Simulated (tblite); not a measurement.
**CH$_{4}$BrClFGaN (charge −1): geometry relaxation (part 1 of 3)**

The run: geometry relaxation of CH$_{4}$BrClFGaN, charge −1, SMILES C[NH][Ga-]([F])([Cl])[Br]. Method and program: GFN2-xTB geometry optimisation, gas phase (tblite 0.8.0).

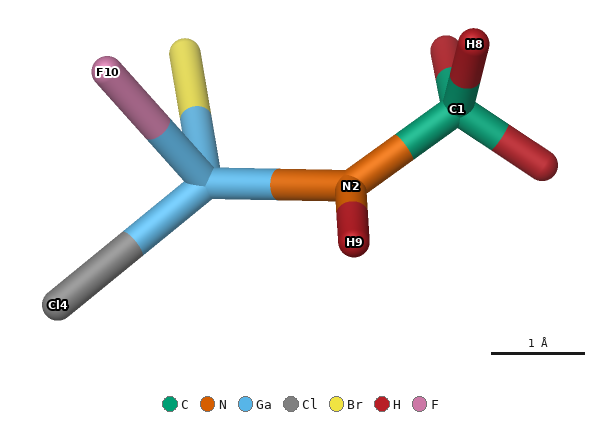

*The structure as given in the input (stick view, seen at a tilt; atoms are numbered from 1 in the order of the input). Sticks mark near contacts.*

**The input**
```
{"job": {"kind": "relax", "xc": "GFN2-xTB", "basis": "xTB"}, "charge": -1, "multiplicity": 1}
C     -1.117800    -0.681800    -0.199000
N     -0.211300     0.424600    -0.373500
Ga     1.380200     0.624700     0.507600
Cl     2.554500     2.385900     0.107700
Br     2.096800    -0.925800     1.995600
H     -0.730600    -1.431900     0.482300
H     -1.339800    -1.177400    -1.163000
H     -2.085900    -0.334400     0.236600
H     -0.489200     1.142500    -0.986100
F      0.883400     1.704600     1.978000
```

The first line tells a small driver script what to run in tblite; the rest is the geometry in Å.

Machine: 1 CPU thread, shared host.

Launched with:
```bash
OMP_NUM_THREADS=1 python <driver script> task.json out
```

**Log**
```
step      E/eV     max force
  0    -601.75415    2.084
  1    -601.89329    1.829
  2    -602.10631    1.110
  3    -602.30030    1.195
  4    -602.39003    1.048
  5    -602.46040    0.771
  6    -602.50675    0.736
  7    -602.55916    0.653
  8    -602.58897    0.651
  9    -602.61268    0.572
 10    -602.63671    0.436
 11    -602.65150    0.307
 12    -602.65723    0.215
 13    -602.65938    0.172
 14    -602.66053    0.106
 15    -602.66145    0.090
 16    -602.66216    0.070
 17    -602.66286    0.080
 18    -602.66363    0.084
 19    -602.66434    0.075
 20    -602.66470    0.039
 21    -602.66480    0.020
 22    -602.66484    0.021
 23    -602.66491    0.024
 24    -602.66502    0.038
 25    -602.66515    0.042
 26    -602.66526    0.030
 27    -602.66533    0.030
 28    -602.66538    0.028
 29    -602.66544    0.023
 30    -602.66549    0.021
 31    -602.66554    0.020
 32    -602.66559    0.028
 33    -602.66567    0.031
 34    -602.66578    0.040
 35    -602.66589    0.034
 36    -602.66598    0.028
 37    -602.66604    0.027
 38    -602.66611    0.027
 39    -602.66620    0.037
 40    -602.66630    0.040
 41    -602.66641    0.030
 42    -602.66651    0.031
 43    -602.66658    0.027
 44    -602.66665    0.027
 45    -602.66674    0.031
 46    -602.66689    0.048
 47    -602.66721    0.064
 48    -602.66775    0.067
 49    -602.66819    0.066
 50    -602.66848    0.060
 51    -602.66884    0.047
 52    -602.66908    0.041
 53    -602.66917    0.034
 54    -602.66922    0.018
 55    -602.66925    0.012
 56    -602.66927    0.013
 57    -602.66929    0.013
 58    -602.66931    0.016
 59    -602.66935    0.017
 60    -602.66939    0.017
 61    -602.66942    0.016
 62    -602.66944    0.010
```

**Trajectory as extended XYZ (Å, eV, eV/Å), 63 frames, from step=0 to step=62**
```
10
Properties=species:S:1:pos:R:3:forces:R:3 step=0 energy=-601.75415
C    -1.1178   -0.6818   -0.1990   -0.9030   0.4270  -0.4280
N    -0.2113    0.4246   -0.3735    0.6800  -1.2950   0.7400
Ga    1.3802    0.6247    0.5076    0.0040   1.7250   1.1700
Cl    2.5545    2.3859    0.1077    0.7020  -0.2020  -1.0710
Br    2.0968   -0.9258    1.9956    0.3580  -0.9200  -0.1070
H    -0.7306   -1.4319    0.4823    0.3150   0.0200   0.1080
H    -1.3398   -1.1774   -1.1630   -0.0760  -0.0480   0.0960
H    -2.0859   -0.3344    0.2366    0.2980  -0.1830  -0.2220
H    -0.4892    1.1425   -0.9861   -0.5950   0.5870  -0.7920
F     0.8834    1.7046    1.9780   -0.7830  -0.1110   0.5040
10
Properties=species:S:1:pos:R:3:forces:R:3 step=1 energy=-601.89329
C    -1.1307   -0.6757   -0.2051   -0.2150  -0.2030   0.0080
N    -0.2016    0.4061   -0.3630    0.1450   0.1200  -0.4170
Ga    1.3802    0.6493    0.5243    0.0090   1.3910   1.1870
Cl    2.5646    2.3830    0.0924    0.6540  -0.1720  -0.9850
Br    2.1020   -0.9389    1.9941    0.2950  -0.7460  -0.2170
H    -0.7261   -1.4316    0.4839    0.0610   0.2190  -0.1370
H    -1.3409   -1.1781   -1.1616   -0.1340  -0.0720  -0.0500
H    -2.0816   -0.3370    0.2335   -0.0490  -0.0150  -0.0990
H    -0.4977    1.1508   -0.9975   -0.0480  -0.4900   0.2050
F     0.8722    1.7030    1.9852   -0.7170  -0.0310   0.5050
10
Properties=species:S:1:pos:R:3:forces:R:3 step=2 energy=-602.10631
C    -1.1502   -0.6748   -0.2113    0.8640  -0.4570   0.2500
N    -0.1874    0.3898   -0.3631   -0.1610   0.6460  -0.8100
Ga    1.3806    0.7130    0.5740   -0.2160   0.5780   0.9230
Cl    2.5928    2.3753    0.0496    0.5450  -0.1000  -0.7720
Br    2.1153   -0.9730    1.9866    0.1520  -0.3520  -0.4200
H    -0.7197   -1.4254    0.4818   -0.1730   0.2590  -0.2660
H    -1.3457   -1.1807   -1.1615   -0.1820  -0.0950  -0.1820
H    -2.0784   -0.3402    0.2274   -0.5120   0.2030   0.1010
H    -0.5080    1.1464   -1.0038    0.2690  -0.8540   0.6080
F     0.8410    1.7005    2.0065   -0.5860   0.1720   0.5680
10
Properties=species:S:1:pos:R:3:forces:R:3 step=3 energy=-602.30030
C    -1.1544   -0.6789   -0.2163    0.9680  -0.2550   0.3260
N    -0.1702    0.3731   -0.3718   -0.1580   0.8690  -0.7860
Ga    1.3745    0.8011    0.6531   -0.3540  -0.3920   0.2710
Cl    2.6391    2.3638   -0.0191    0.3240  -0.1270  -0.4700
Br    2.1346   -1.0213    1.9679   -0.0170   0.1390  -0.5820
H    -0.7147   -1.4139    0.4750   -0.2030   0.0260  -0.1450
H    -1.3552   -1.1860   -1.1648   -0.1260  -0.0580  -0.1620
H    -2.0855   -0.3397    0.2224   -0.3850   0.2030   0.0720
H    -0.5180    1.1310   -1.0058    0.4480  -0.8600   0.6980
F     0.7902    1.7018    2.0454   -0.4980   0.4540   0.7780
10
Properties=species:S:1:pos:R:3:forces:R:3 step=4 energy=-602.39003
C    -1.1468   -0.6807   -0.2161    0.5600  -0.0110   0.1650
N    -0.1600    0.3710   -0.3826    0.0040   0.4800  -0.3760
Ga    1.3654    0.8424    0.6984   -0.2960  -0.6440  -0.0950
Cl    2.6693    2.3550   -0.0640    0.1210  -0.2450  -0.2620
Br    2.1448   -1.0452    1.9485   -0.0900   0.3460  -0.6010
H    -0.7135   -1.4093    0.4711   -0.1070  -0.1420   0.0050
H    -1.3618   -1.1895   -1.1681   -0.0220   0.0330  -0.0100
H    -2.0921   -0.3376    0.2195   -0.0650   0.1210  -0.0230
H    -0.5189    1.1145   -1.0009    0.3310  -0.4520   0.3950
F     0.7540    1.7103    2.0802   -0.4360   0.5140   0.8020
10
Properties=species:S:1:pos:R:3:forces:R:3 step=5 energy=-602.46040
C    -1.1340   -0.6798   -0.2146    0.0710   0.1400  -0.0170
N    -0.1492    0.3733   -0.3945    0.2680  -0.2260   0.2370
Ga    1.3526    0.8647    0.7331   -0.2310  -0.5310  -0.2180
Cl    2.6961    2.3419   -0.1061   -0.0910  -0.3850  -0.0600
Br    2.1515   -1.0581    1.9207   -0.1250   0.4350  -0.5600
H    -0.7134   -1.4095    0.4692   -0.0030  -0.2240   0.1110
H    -1.3671   -1.1911   -1.1697    0.1010   0.1240   0.1380
H    -2.0960   -0.3344    0.2157    0.2540   0.0510  -0.0930
H    -0.5151    1.0964   -0.9930    0.0520   0.2140  -0.1250
F     0.7151    1.7275    2.1253   -0.2960   0.4020   0.5870
10
Properties=species:S:1:pos:R:3:forces:R:3 step=6 energy=-602.50675
C    -1.1231   -0.6781   -0.2132   -0.2160   0.1360  -0.0730
N    -0.1382    0.3724   -0.3990    0.3240  -0.4950   0.4370
Ga    1.3401    0.8683    0.7508   -0.1930  -0.2480  -0.1530
Cl    2.7107    2.3264   -0.1330   -0.2250  -0.4690   0.0630
Br    2.1532   -1.0574    1.8925   -0.1160   0.3990  -0.4830
H    -0.7140   -1.4133    0.4695    0.0430  -0.2190   0.1360
H    -1.3685   -1.1898   -1.1684    0.1770   0.1550   0.1770
H    -2.0944   -0.3310    0.2120    0.4070   0.0310  -0.1020
H    -0.5110    1.0879   -0.9890   -0.0470   0.4720  -0.3150
F     0.6857    1.7456    2.1638   -0.1540   0.2380   0.3130
10
Properties=species:S:1:pos:R:3:forces:R:3 step=7 energy=-602.55916
C    -1.1112   -0.6762   -0.2108   -0.3450   0.0290  -0.0470
N    -0.1209    0.3668   -0.3998    0.1500  -0.4140   0.3050
Ga    1.3206    0.8652    0.7683   -0.1410   0.2010  -0.0290
Cl    2.7220    2.2979   -0.1620   -0.3480  -0.5240   0.1770
Br    2.1521   -1.0466    1.8483   -0.0580   0.2400  -0.3290
H    -0.7151   -1.4218    0.4718    0.0480  -0.1430   0.1030
H    -1.3662   -1.1851   -1.1640    0.2250   0.1350   0.1270
H    -2.0853   -0.3252    0.2063    0.4320   0.0510  -0.0480
H    -0.5045    1.0837   -0.9868    0.0260   0.4000  -0.2320
F     0.6490    1.7722    2.2149    0.0110   0.0250  -0.0270
10
Properties=species:S:1:pos:R:3:forces:R:3 step=8 energy=-602.58897
C    -1.1067   -0.6760   -0.2085   -0.1840  -0.0690   0.0130
N    -0.1094    0.3604   -0.3984   -0.0380  -0.1870   0.0840
Ga    1.3049    0.8639    0.7772   -0.1240   0.4780   0.0510
Cl    2.7215    2.2696   -0.1758   -0.3720  -0.4940   0.2050
Br    2.1497   -1.0335    1.8131    0.0100   0.0640  -0.1920
H    -0.7159   -1.4297    0.4746    0.0180  -0.0470   0.0410
H    -1.3605   -1.1795   -1.1594    0.1980   0.0650   0.0170
H    -2.0726   -0.3197    0.2024    0.2690   0.0990   0.0450
H    -0.4972    1.0850   -0.9862    0.1330   0.1810  -0.0610
F     0.6265    1.7904    2.2470    0.0900  -0.0900  -0.2030
10
Properties=species:S:1:pos:R:3:forces:R:3 step=9 energy=-602.61268
C    -1.1049   -0.6776   -0.2060    0.0530  -0.1110   0.0450
N    -0.1019    0.3535   -0.3970   -0.1240   0.0540  -0.0820
Ga    1.2902    0.8716    0.7849   -0.1350   0.5460   0.1050
Cl    2.7140    2.2382   -0.1826   -0.3280  -0.3940   0.1790
Br    2.1481   -1.0221    1.7820    0.0580  -0.0620  -0.0890
H    -0.7165   -1.4366    0.4773   -0.0070   0.0210  -0.0040
H    -1.3524   -1.1742   -1.1559    0.1330  -0.0200  -0.0920
H    -2.0586   -0.3131    0.2007    0.0370   0.1390   0.1370
H    -0.4882    1.0880   -0.9857    0.1940  -0.0360   0.0790
F     0.6107    1.8032    2.2684    0.1190  -0.1360  -0.2780
10
Properties=species:S:1:pos:R:3:forces:R:3 step=10 energy=-602.63671
C    -1.1029   -0.6808   -0.2033    0.2410  -0.0830   0.0480
N    -0.0963    0.3462   -0.3958   -0.0960   0.2710  -0.1650
Ga    1.2726    0.8917    0.7949   -0.1660   0.3730   0.1540
Cl    2.6996    2.1985   -0.1856   -0.2060  -0.2100   0.0980
Br    2.1479   -1.0125    1.7495    0.0710  -0.1140  -0.0210
H    -0.7169   -1.4431    0.4802   -0.0170   0.0660  -0.0310
H    -1.3416   -1.1695   -1.1544    0.0460  -0.0970  -0.1650
H    -2.0437   -0.3039    0.2019   -0.1760   0.1370   0.1930
H    -0.4759    1.0915   -0.9848    0.1910  -0.2190   0.1630
F     0.5975    1.8127    2.2835    0.1100  -0.1250  -0.2730
10
Properties=species:S:1:pos:R:3:forces:R:3 step=11 energy=-602.65150
C    -1.0999   -0.6832   -0.2018    0.2180   0.0080   0.0240
N    -0.0932    0.3436   -0.3954   -0.0030   0.2890  -0.1050
Ga    1.2585    0.9136    0.8046   -0.1810   0.0660   0.1650
Cl    2.6858    2.1689   -0.1852   -0.0690  -0.0350   0.0040
Br    2.1494   -1.0092    1.7291    0.0430  -0.0720  -0.0120
H    -0.7166   -1.4462    0.4820   -0.0040   0.0750  -0.0340
H    -1.3333   -1.1682   -1.1561   -0.0020  -0.1000  -0.1290
H    -2.0362   -0.2958    0.2062   -0.1890   0.0680   0.1520
H    -0.4658    1.0923   -0.9835    0.1200  -0.2340   0.1240
F     0.5918    1.8153    2.2863    0.0670  -0.0650  -0.1880
10
Properties=species:S:1:pos:R:3:forces:R:3 step=12 energy=-602.65723
C    -1.0973   -0.6831   -0.2017    0.0980   0.0650  -0.0040
N    -0.0916    0.3456   -0.3953    0.0410   0.1410   0.0080
Ga    1.2507    0.9240    0.8113   -0.1390  -0.1080   0.1240
Cl    2.6795    2.1581   -0.1847   -0.0150   0.0300  -0.0320
Br    2.1509   -1.0102    1.7229    0.0140  -0.0230  -0.0230
H    -0.7161   -1.4459    0.4824    0.0140   0.0700  -0.0280
H    -1.3303   -1.1696   -1.1588    0.0010  -0.0480  -0.0400
H    -2.0362   -0.2922    0.2102   -0.0830   0.0010   0.0750
H    -0.4611    1.0902   -0.9826    0.0450  -0.1180   0.0180
F     0.5918    1.8139    2.2824    0.0250  -0.0090  -0.0980
10
Properties=species:S:1:pos:R:3:forces:R:3 step=13 energy=-602.65938
C    -1.0953   -0.6814   -0.2020    0.0020   0.0680  -0.0160
N    -0.0906    0.3485   -0.3945    0.0330   0.0120   0.0680
Ga    1.2464    0.9247    0.8149   -0.0750  -0.1330   0.0790
Cl    2.6772    2.1566   -0.1844   -0.0180   0.0280  -0.0280
Br    2.1516   -1.0112    1.7220    0.0050  -0.0130  -0.0260
H    -0.7155   -1.4443    0.4820    0.0260   0.0620  -0.0190
H    -1.3294   -1.1710   -1.1603    0.0170   0.0020   0.0230
H    -2.0378   -0.2915    0.2129    0.0050  -0.0310   0.0200
H    -0.4594    1.0879   -0.9826    0.0060  -0.0160  -0.0590
F     0.5932    1.8127    2.2780   -0.0010   0.0200  -0.0430
10
Properties=species:S:1:pos:R:3:forces:R:3 step=14 energy=-602.66053
C    -1.0941   -0.6795   -0.2023   -0.0480   0.0440  -0.0130
N    -0.0898    0.3506   -0.3930    0.0020  -0.0420   0.0690
Ga    1.2430    0.9217    0.8175   -0.0160  -0.0940   0.0460
Cl    2.6753    2.1566   -0.1841   -0.0330   0.0120  -0.0160
Br    2.1519   -1.0116    1.7213    0.0080  -0.0270  -0.0190
H    -0.7148   -1.4424    0.4814    0.0340   0.0500  -0.0090
H    -1.3286   -1.1716   -1.1606    0.0250   0.0310   0.0480
H    -2.0386   -0.2917    0.2147    0.0450  -0.0370  -0.0090
H    -0.4583    1.0864   -0.9834    0.0000   0.0300  -0.0860
F     0.5944    1.8125    2.2747   -0.0170   0.0320  -0.0110
10
Properties=species:S:1:pos:R:3:forces:R:3 step=15 energy=-602.66145
C    -1.0934   -0.6774   -0.2025   -0.0560   0.0100   0.0010
N    -0.0894    0.3521   -0.3910   -0.0330  -0.0410   0.0360
Ga    1.2396    0.9174    0.8204    0.0340  -0.0370   0.0130
Cl    2.6727    2.1560   -0.1841   -0.0490  -0.0050  -0.0030
Br    2.1523   -1.0121    1.7197    0.0150  -0.0500  -0.0050
H    -0.7136   -1.4399    0.4808    0.0380   0.0340   0.0030
H    -1.3274   -1.1714   -1.1600    0.0220   0.0420   0.0420
H    -2.0384   -0.2923    0.2160    0.0430  -0.0270  -0.0180
H    -0.4568    1.0853   -0.9853    0.0130   0.0370  -0.0810
F     0.5948    1.8132    2.2721   -0.0270   0.0370   0.0110
10
Properties=species:S:1:pos:R:3:forces:R:3 step=16 energy=-602.66216
C    -1.0935   -0.6757   -0.2025   -0.0300  -0.0160   0.0150
N    -0.0896    0.3529   -0.3891   -0.0490  -0.0050  -0.0020
Ga    1.2370    0.9139    0.8236    0.0590   0.0080  -0.0130
Cl    2.6695    2.1546   -0.1845   -0.0570  -0.0140   0.0060
Br    2.1530   -1.0134    1.7175    0.0200  -0.0670   0.0070
H    -0.7121   -1.4374    0.4803    0.0370   0.0150   0.0160
H    -1.3258   -1.1705   -1.1589    0.0110   0.0350   0.0170
H    -2.0375   -0.2930    0.2170    0.0100  -0.0100  -0.0120
H    -0.4548    1.0846   -0.9880    0.0300   0.0200  -0.0570
F     0.5941    1.8149    2.2709   -0.0310   0.0360   0.0240
10
Properties=species:S:1:pos:R:3:forces:R:3 step=17 energy=-602.66286
C    -1.0938   -0.6744   -0.2021    0.0090  -0.0280   0.0250
N    -0.0905    0.3538   -0.3874   -0.0420   0.0390  -0.0300
Ga    1.2353    0.9110    0.8269    0.0630   0.0350  -0.0340
Cl    2.6654    2.1526   -0.1852   -0.0550  -0.0160   0.0100
Br    2.1541   -1.0162    1.7150    0.0200  -0.0730   0.0140
H    -0.7098   -1.4346    0.4802    0.0310  -0.0040   0.0270
H    -1.3241   -1.1690   -1.1576   -0.0040   0.0170  -0.0150
H    -2.0365   -0.2937    0.2177   -0.0340   0.0070   0.0020
H    -0.4521    1.0841   -0.9917    0.0420  -0.0050  -0.0290
F     0.5924    1.8173    2.2704   -0.0300   0.0290   0.0300
10
Properties=species:S:1:pos:R:3:forces:R:3 step=18 energy=-602.66363
C    -1.0942   -0.6733   -0.2014    0.0440  -0.0240   0.0270
N    -0.0921    0.3554   -0.3858   -0.0170   0.0730  -0.0390
Ga    1.2345    0.9085    0.8304    0.0460   0.0420  -0.0440
Cl    2.6599    2.1501   -0.1861   -0.0420  -0.0090   0.0080
Br    2.1559   -1.0210    1.7124    0.0120  -0.0610   0.0140
H    -0.7065   -1.4315    0.4806    0.0200  -0.0210   0.0340
H    -1.3223   -1.1670   -1.1565   -0.0180  -0.0050  -0.0400
H    -2.0362   -0.2944    0.2186   -0.0680   0.0170   0.0160
H    -0.4485    1.0836   -0.9967    0.0440  -0.0260  -0.0040
F     0.5898    1.8206    2.2706   -0.0230   0.0160   0.0280
10
Properties=species:S:1:pos:R:3:forces:R:3 step=19 energy=-602.66434
C    -1.0942   -0.6724   -0.2003    0.0520  -0.0070   0.0190
N    -0.0938    0.3577   -0.3845    0.0120   0.0700  -0.0240
Ga    1.2349    0.9067    0.8329    0.0180   0.0300  -0.0370
Cl    2.6540    2.1481   -0.1870   -0.0200   0.0030   0.0020
Br    2.1578   -1.0271    1.7106   -0.0020  -0.0330   0.0060
H    -0.7027   -1.4288    0.4817    0.0050  -0.0250   0.0300
H    -1.3209   -1.1651   -1.1559   -0.0220  -0.0180  -0.0400
H    -2.0370   -0.2952    0.2196   -0.0660   0.0130   0.0190
H    -0.4445    1.0830   -1.0021    0.0350  -0.0310   0.0070
F     0.5868    1.8240    2.2712   -0.0110  -0.0020   0.0180
10
Properties=species:S:1:pos:R:3:forces:R:3 step=20 energy=-602.66470
C    -1.0938   -0.6719   -0.1995    0.0300   0.0060   0.0080
N    -0.0945    0.3598   -0.3840    0.0210   0.0330   0.0010
Ga    1.2359    0.9062    0.8334   -0.0020   0.0130  -0.0180
Cl    2.6508    2.1477   -0.1875   -0.0030   0.0120  -0.0040
Br    2.1588   -1.0313    1.7102   -0.0140  -0.0070  -0.0040
H    -0.7006   -1.4277    0.4828   -0.0070  -0.0150   0.0170
H    -1.3208   -1.1643   -1.1561   -0.0130  -0.0130  -0.0150
H    -2.0385   -0.2956    0.2203   -0.0310   0.0010   0.0100
H    -0.4421    1.0824   -1.0053    0.0210  -0.0170   0.0000
F     0.5851    1.8256    2.2717   -0.0020  -0.0140   0.0070
```

The GFN2-xTB geometry optimisation behind this (10 atoms in its input) took 0.41 s on one thread of AMD EPYC 9R45. The machine was shared with other jobs.
